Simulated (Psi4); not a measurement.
Run report: GaBH₃ClO, excited-state calculation

- system: GaBH₃ClO, SMILES O[B](Cl)[GaH2]
- method: TDA (BHLYP)/cc-pVDZ, RKS (Psi4 1.11)

The geometry comes from this level: PBE0-D4/def2-TZVP.

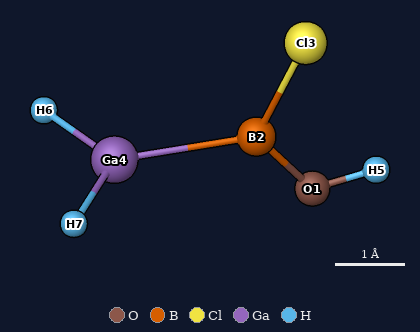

Figure 1. The structure as given in the input (ball-and-stick view, seen at a tilt; atoms are numbered from 1 in the order of the input). Sticks mark near contacts. Bond lengths as drawn: B–Cl 1.79 Å, B–Ga 2.09 Å, B–O 1.34 Å, Ga–H 1.57 Å and H–O 0.97 Å.

Input (bclgah3o.dat)
```python
memory 1600 MB

molecule {
  0 1
  O     -1.59776344    -2.32266238     1.75196509
  B     -0.06028226    -1.25647890     0.03382610
  Cl     1.69886379    -3.28094250    -2.02295182
  Ga     0.38248057     2.65733288    -0.36055974
  H     -1.60796796    -4.14662604     1.71190290
  H     -1.30636767     4.21881357    -2.24140416
  H      2.49065903     4.13075234     1.12722163
  units au
  symmetry c1
}

set basis cc-pVDZ
set reference rks
set puream true
set scf_type pk
set dft_radial_points 99
set dft_spherical_points 590
set save_jk true

from psi4.driver.procrouting.response.scf_response import tdscf_excitations
result, w = energy('bhhlyp', return_wfn=True)
states = tdscf_excitations(w, states=3, tda=True)
```

Command:
```bash
psi4 bclgah3o.dat bclgah3o.out -n 1
```

Output
```
Psi4 1.11 release

   => Loading Basis Set <=

    Name: CC-PVDZ
    Role: ORBITAL
    Keyword: BASIS

         ---------------------------------------------------------
                                   SCF
                              RKS Reference
                        1 Threads,   1525 MiB Core
         ---------------------------------------------------------

  ==> Geometry <==

    Molecular point group: c1
    Full point group: C1

    Geometry (in Bohr), charge = 0, multiplicity = 1:

       Center              X                  Y                   Z               Mass
    ------------   -----------------  -----------------  -----------------  -----------------
         O           -2.039238397142    -2.484543623019     2.249229910516    15.994914619570
         B           -0.501757217142    -1.418360143019     0.531090920516    11.009305360000
         CL           1.257388832858    -3.442823743019    -1.525686999484    34.968852682000
         GA          -0.058994387142     2.495451636981     0.136705080516    68.925573500000
         H           -2.049442917142    -4.308507283019     2.209167720516     1.007825032230
         H           -1.747842627142     4.056932326981    -1.744139339484     1.007825032230
         H            2.049184072858     3.968871096981     1.624486450516     1.007825032230

  Running in c1 symmetry.

  Rotational constants: A =      0.20404  B =      0.05747  C =      0.04573 [cm^-1]
  Rotational constants: A =   6116.87609  B =   1723.04180  C =   1370.87887 [MHz]
  Nuclear repulsion =  275.852652696018652

  Charge       = 0
  Multiplicity = 1
  Electrons    = 64
  Nalpha       = 32
  Nbeta        = 32

  ==> Algorithm <==

  SCF Algorithm Type is PK.
  DIIS enabled.
  MOM disabled.
  Fractional occupation disabled.
  Guess Type is SAD.
  Energy threshold   = 1.00e-06
  Density threshold  = 1.00e-06
  Integral threshold = 1.00e-12

  ==> Primary Basis <==

  Basis Set: CC-PVDZ
    Blend: CC-PVDZ
    Number of shells: 40
    Number of basis functions: 88
    Number of Cartesian functions: 93
    Spherical Harmonics?: true
    Max angular momentum: 2

  ==> DFT Potential <==

   => LibXC <=

    Version 7.1.2

   => Composite Functional: BHANDHLYP <=

    BHandHLYP Hyb-GGA Exchange-Correlation Functional

    Defined through Gaussian implementation.

    Deriv               =              1
    GGA                 =           TRUE
    Meta                =          FALSE

    Exchange Hybrid     =           TRUE
    MP2 Hybrid          =          FALSE

   => Exchange Functionals <=

    0.5000         Becke 88

   => Exact (HF) Exchange <=

    0.5000               HF

   => Correlation Functionals <=

    1.0000   Lee, Yang & Parr

   => LibXC Density Thresholds  <==

    XC_HYB_GGA_XC_BHANDHLYP:  1.00E-15

   => Molecular Quadrature <=

    Radial Scheme          =       TREUTLER
    Pruning Scheme         =           NONE
    Nuclear Scheme         =       TREUTLER

    Blocking Scheme        =         OCTREE
    BS radius alpha        =              1
    Pruning alpha          =              1
    Radial Points          =             99
    Spherical Points       =            590
    Total Points           =         388435
    Total Blocks           =           2818
    Max Points             =            256
    Max Functions          =             88
    Weights Tolerance      =       1.00E-15

  ==> Integral Setup <==

  Using in-core PK algorithm.
   Calculation information:
      Number of atoms:                   7
      Number of AO shells:              40
      Number of primitives:            199
      Number of atomic orbitals:        93
      Number of basis functions:        88

      Integral cutoff                 1.00e-12
      Number of threads:                 1

  Performing in-core PK
  Using 15338972 doubles for integral storage.
  We computed 319066 shell quartets total.
  Whereas there are 336610 unique shell quartets.

  ==> DiskJK: Disk-Based J/K Matrices <==

    J tasked:                  Yes
    K tasked:                  Yes
    wK tasked:                  No
    Memory [MiB]:              457
    Schwarz Cutoff:          1E-12

  Cached 50.0% of DFT collocation blocks in 0.397 [GiB].

  Minimum eigenvalue in the overlap matrix is 8.0549080583E-03.
  Reciprocal condition number of the overlap matrix is 1.8996730605E-03.
    Using symmetric orthogonalization.

  ==> Pre-Iterations <==

  SCF Guess: Superposition of Atomic Densities via on-the-fly atomic UHF (no occupation information).

   -------------------------
    Irrep   Nso     Nmo
   -------------------------
     A         88      88
   -------------------------
    Total      88      88
   -------------------------

  ==> Iterations <==

                        Total Energy        Delta E     RMS |[F,P]|

   @RKS iter SAD: -2482.50269531547929   -2.48250e+03   0.00000e+00
   @RKS iter   1: -2486.10393863898662   -3.60124e+00   1.29668e-02 ADIIS/DIIS
   @RKS iter   2: -2486.47505976629100   -3.71121e-01   1.22529e-02 ADIIS/DIIS
   @RKS iter   3: -2486.89455341285975   -4.19494e-01   1.40552e-03 ADIIS/DIIS
   @RKS iter   4: -2486.89826274824600   -3.70934e-03   9.26873e-04 ADIIS/DIIS
   @RKS iter   5: -2486.90075936436324   -2.49662e-03   4.88259e-05 DIIS
   @RKS iter   6: -2486.90077189244403   -1.25281e-05   1.57345e-05 DIIS
   @RKS iter   7: -2486.90077323878995   -1.34635e-06   3.31589e-06 DIIS
   @RKS iter   8: -2486.90077332941019   -9.06202e-08   1.16213e-06 DIIS
   @RKS iter   9: -2486.90077333759609   -8.18591e-09   2.75970e-07 DIIS
  Energy and wave function converged.

  ==> Post-Iterations <==

   Electrons on quadrature grid:
      Ntotal   =   63.9999998857 ; deviation = -1.143e-07

    Orbital Energies [Eh]
    ---------------------

    Doubly Occupied:

       1A   -375.004256     2A   -102.802661     3A    -46.825554
       4A    -41.419232     5A    -41.415756     6A    -41.415575
       7A    -19.733547     8A     -9.882029     9A     -7.530857
      10A     -7.527121    11A     -7.526378    12A     -7.165003
      13A     -5.865113    14A     -4.080936    15A     -4.070914
      16A     -4.070322    17A     -1.195042    18A     -0.997310
      19A     -0.992329    20A     -0.992308    21A     -0.986432
      22A     -0.985439    23A     -0.944296    24A     -0.670466
      25A     -0.549066    26A     -0.523330    27A     -0.471869
      28A     -0.463714    29A     -0.392015    30A     -0.391726
      31A     -0.351460    32A     -0.317835

    Virtual:

      33A     -0.034064    34A      0.019892    35A      0.088743
      36A      0.092515    37A      0.108543    38A      0.159498
      39A      0.164939    40A      0.204919    41A      0.235142
      42A      0.278176    43A      0.290724    44A      0.311771
      45A      0.358979    46A      0.366398    47A      0.371324
      48A      0.465502    49A      0.472866    50A      0.516978
      51A      0.525913    52A      0.564375    53A      0.604312
      54A      0.616565    55A      0.624856    56A      0.663183
      57A      0.698125    58A      0.709418    59A      0.763100
      60A      0.783532    61A      0.836838    62A      0.911325
      63A      0.919180    64A      0.928696    65A      0.997700
      66A      1.066307    67A      1.071715    68A      1.080128
      69A      1.159128    70A      1.221259    71A      1.334910
      72A      1.422331    73A      1.444836    74A      1.474974
      75A      1.524284    76A      1.563471    77A      1.564578
      78A      1.710419    79A      1.743986    80A      1.892909
      81A      1.983140    82A      1.984122    83A      2.220500
      84A      2.924014    85A      3.030973    86A      3.102953
      87A      3.341284    88A      3.749122

    Final Occupation by Irrep:
              A
    DOCC [    32 ]
    NA   [    32 ]
    NB   [    32 ]

  @RKS Final Energy: -2486.90077333759609

   => Energetics <=

    Nuclear Repulsion Energy =            275.8526526960186516
    One-Electron Energy =               -4007.8145028078542964
    Two-Electron Energy =                1305.0106191480160760
    DFT Exchange-Correlation Energy =     -59.9495423737762252
    Empirical Dispersion Energy =           0.0000000000000000
    VV10 Nonlocal Energy =                  0.0000000000000000
    Total Energy =                      -2486.9007733375956377

Computation Completed

Properties will be evaluated at   0.000000,   0.000000,   0.000000 [a0]

Properties computed using the SCF density matrix

 Multipole Moments:

 ------------------------------------------------------------------------------------
     Multipole            Electronic (a.u.)      Nuclear  (a.u.)        Total (a.u.)
 ------------------------------------------------------------------------------------

 L = 1.  Multiply by 2.5417464519 to convert [e a0] to [Debye]
 Dipole X            :          0.7620421           -1.0240106           -0.2619685
 Dipole Y            :          3.9583788           -4.4198564           -0.4614777
 Dipole Z            :         -0.7551543            1.0399872            0.2848330
 Magnitude           :                                                    0.6022615

 ------------------------------------------------------------------------------------

	total time  =         50 seconds =       0.83 minutes

******************************************************************************************
**********                               WARNING                                **********
**********       The names of excited state variables changed between 1.5       **********
**********     and 1.6. For a quick solution, remove the symmetry specifier     **********
**********   from the variable name. For full details, see 'Notes on Psivars'   **********
**********                        in the documentation.                         **********
******************************************************************************************

         ---------------------------------------------------------
                         TDSCF excitation energies
         ---------------------------------------------------------

  ==> Options <==

     Residual threshold  : 1.0000e-04
     Initial guess       : denominators
     Reference           : RHF
     Solver type         : TDA (Davidson)

  ==> Requested Excitations <==

      3 singlet states with A symmetry

  ==> Seeking the lowest 3 singlet states with A symmetry

                         Generalized Davidson Solver

  ==> Options <==

    Max number of iterations        = 60
    Eigenvector tolerance           = 1.0000e-04
    Max number of expansion vectors = 600

  => Iterations <=
                           Max[D[value]]     Max[|R|]   # vectors
  DavidsonSolver iter   1:   2.35649e-01  7.73279e-02     12
  DavidsonSolver iter   2:   1.19329e-02  2.01553e-02     15
  DavidsonSolver iter   3:   6.98436e-04  4.82096e-03     18
  DavidsonSolver iter   4:   3.04517e-05  1.18171e-03     21
  DavidsonSolver iter   5:   1.84611e-06  1.85283e-04     24
  DavidsonSolver iter   6:   4.26785e-08  2.75062e-05     26      Converged

******************************************************************************************
**********                               WARNING                                **********
**********  Length-gauge rotatory strengths are **NOT** gauge-origin invariant  **********
******************************************************************************************

                                    Excitation Energy         Total Energy        Oscillator Strength             Rotatory Strength
     #   Sym: GS->ES (Trans)        au              eV              au          au (length)    au (velocity)    au (length)    au (velocity)
    ---- -------------------- --------------- --------------- --------------- --------------- --------------- --------------- ---------------
     1        A->A (1 A)       0.17625         4.79589        -2486.72453      0.0055          0.0021          0.0006         -0.0003
     2        A->A (1 A)       0.20157         5.48494        -2486.69921      0.0000          0.0000         -0.0008         -0.0003
     3        A->A (1 A)       0.22299         6.06774        -2486.67779      0.0527          0.0009         -0.0015         -0.0002

Contributing excitations
Only contributions with abs(coeff) > 1.00e-01 will be printed:

Excited State    1 (1 A):   0.17625 au   258.52 nm f = 0.0055
  Sums of squares: Xssq =  1.000000e+00
     32a  ->  33a     0.987446 (97.505%)

Excited State    2 (1 A):   0.20157 au   226.04 nm f = 0.0000
  Sums of squares: Xssq =  1.000000e+00
     31a  ->  33a     0.995914 (99.185%)

Excited State    3 (1 A):   0.22299 au   204.33 nm f = 0.0527
  Sums of squares: Xssq =  1.000000e+00
     32a  ->  34a    -0.977036 (95.460%)
     32a  ->  38a    -0.100286 ( 1.006%)

******************************************************************************************
**********                               WARNING                                **********
**********       The names of excited state variables changed between 1.5       **********
**********     and 1.6. For a quick solution, remove the symmetry specifier     **********
**********   from the variable name. For full details, see 'Notes on Psivars'   **********
**********                        in the documentation.                         **********
******************************************************************************************

    Psi4 run time: 0:01:19.05
```

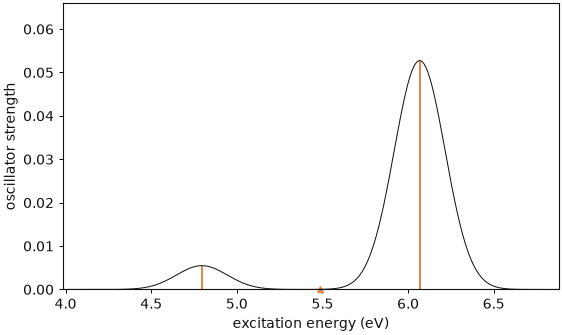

Figure 2. Computed excitations as sticks (degenerate states added up, dark ones marked on the axis), with a Gaussian envelope of 0.35 eV full width at half maximum, scaled to the tallest. Of the 3 states the lowest lies at 4.80 eV (f = 0.005); the strongest line is at 6.07 eV, or 204 nm (f = 0.053).

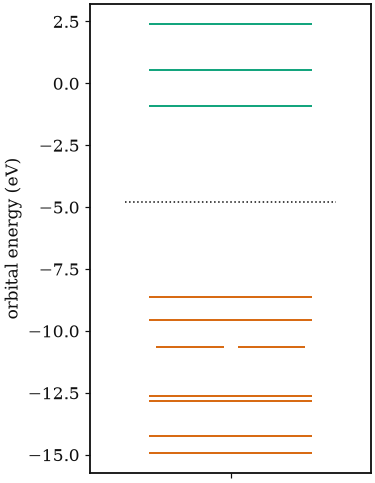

Figure 3. Orbital energies near the frontier; the dotted line parts filled from empty levels, and levels within 0.02 eV of each other stand side by side. Highest filled −8.65 eV, lowest empty −0.93 eV, 7.72 eV apart.

Results in brief

| quantity | value |
| --- | --- |
| outcome | converged |
| total energy | −2486.900773 hartree |
| basis functions | 88 |
| HOMO | −8.65 eV |
| LUMO | −0.93 eV |
| dipole moment | 1.53 D |
| lowest excitation | 4.80 eV |
| hardware | 1 thread of Intel Xeon @ 2.50GHz (Skylake/Cascade Lake), 96 GiB of memory available, shared host |
| wall time | 81 s |
| peak memory | 0.98 GiB |
